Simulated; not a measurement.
C₂H₃MgNaO

Input file:

```
crystal:
  periodic: [false, false, false]
  atoms:
    - {symbol: C, position_ang: [-0.280610, -1.068022, 0.908756]}
    - {symbol: C, position_ang: [0.967466, -1.539841, 1.222036]}
    - {symbol: Mg, position_ang: [-1.739566, 0.693718, -1.377977]}
    - {symbol: Na, position_ang: [1.159552, 0.790766, -0.396029]}
    - {symbol: O, position_ang: [-0.647611, -0.587044, -0.279386]}
    - {symbol: H, position_ang: [1.721889, -1.731440, 0.438120]}
    - {symbol: H, position_ang: [-1.049029, -1.036523, 1.712950]}
    - {symbol: H, position_ang: [1.191559, -1.890976, 2.238580]}
basis:
  gaussian:
    orbitals: def2-TZVPD
total_charge: 0
hamiltonian:
  xc: pbe0
output: {forces: true, orbitals: {seedname: orbitals}}
```

Launched as:

```sh
dft run input.yaml --threads 1 --pin off --max-ram 2610MiB --events-out events.jsonl --progress --plain --runs-dir runs
```

Geometry: BLYP-D3(BJ)/def2-SVP.

Computed with isolated molecule in a Gaussian basis; Kohn-Sham density functional theory, functional PBE0.

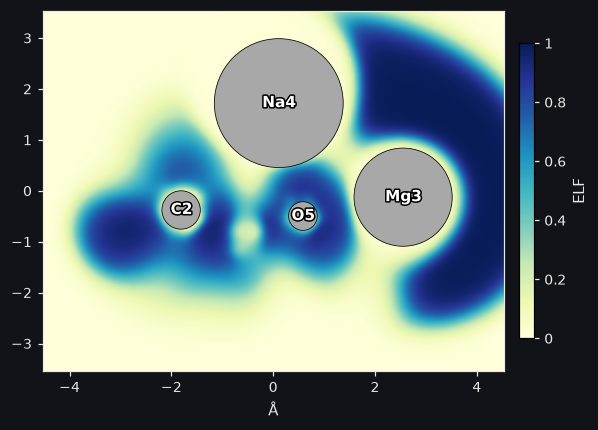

Figure 1. ELF on the plane of atoms C2, Na4 and Mg3. Grey discs cover the atomic cores.

**What do the fields say about this system?**

Atoms in the plane: C, Mg, Na and O. Mg–O (2.01 Å): the ELF peaks at about 0.85 in the valence shell of O, 0.6 Å from its nucleus, and is about 0.20 at the midpoint; an ionic contact with no shared pair. Na–O (2.28 Å): the ELF peaks at about 0.85 in the valence shell of O, 0.6 Å from its nucleus, and is about 0.15 at the midpoint (a closed-shell, largely ionic contact). Na–Mg (3.06 Å): the ELF is about 0.15 at the midpoint.

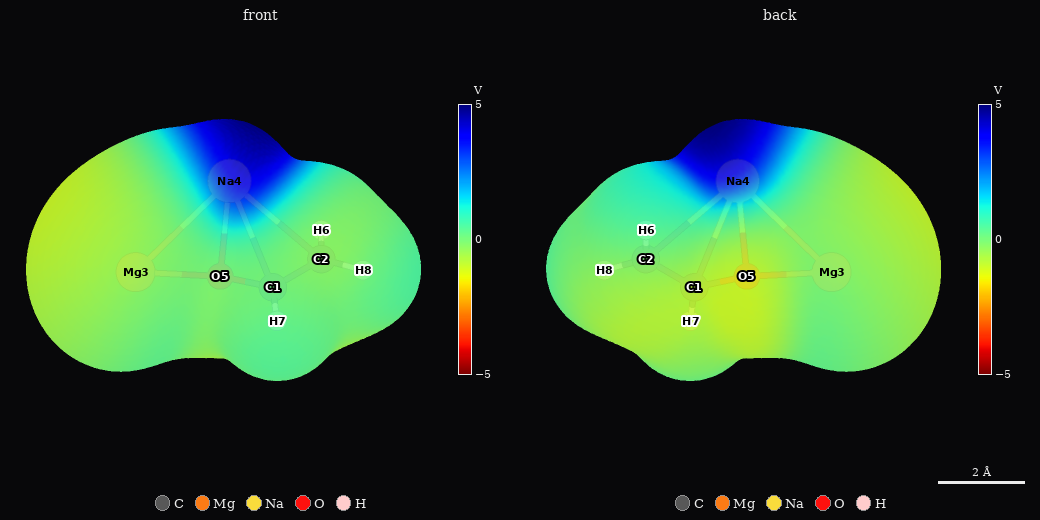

Figure 2. The electrostatic potential painted on the density surface at 0.001 e/bohr³, seen from the front and from behind; red is negative and blue positive.

**Where is the surface potential most negative and most positive?**

The most negative region (about −1.1 V) lies over O5, the most positive (about +4.9 V) over Na4. O5 is a likely acceptor of a hydrogen bond.

**How polar is the molecule by this calculation?**

Its dipole moment is 4.85 D.

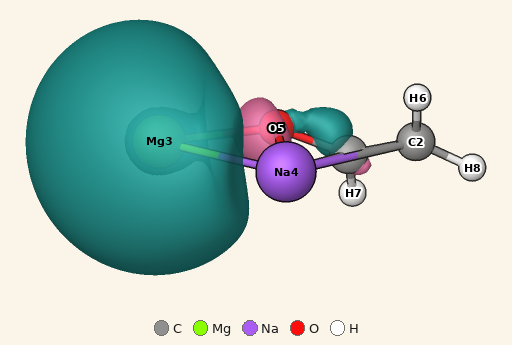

Figure 3. One frontier orbital at ±0.08 Å⁻³ᐟ² (teal and pink are the two phases), seen from one side.

**Which orbital is it: HOMO or LUMO?**

The HOMO, at −4.24 eV. Its weight (Hirshfeld) is mainly on Mg3 (about 80 %) and Na4 (about 15 %).

Run time: the run behind this (8 atoms in its input) took 27 s of wall time on one thread of Intel Xeon at 2.5 GHz (Skylake/Cascade Lake). The host was shared, so the time is rough. The program was a development build.
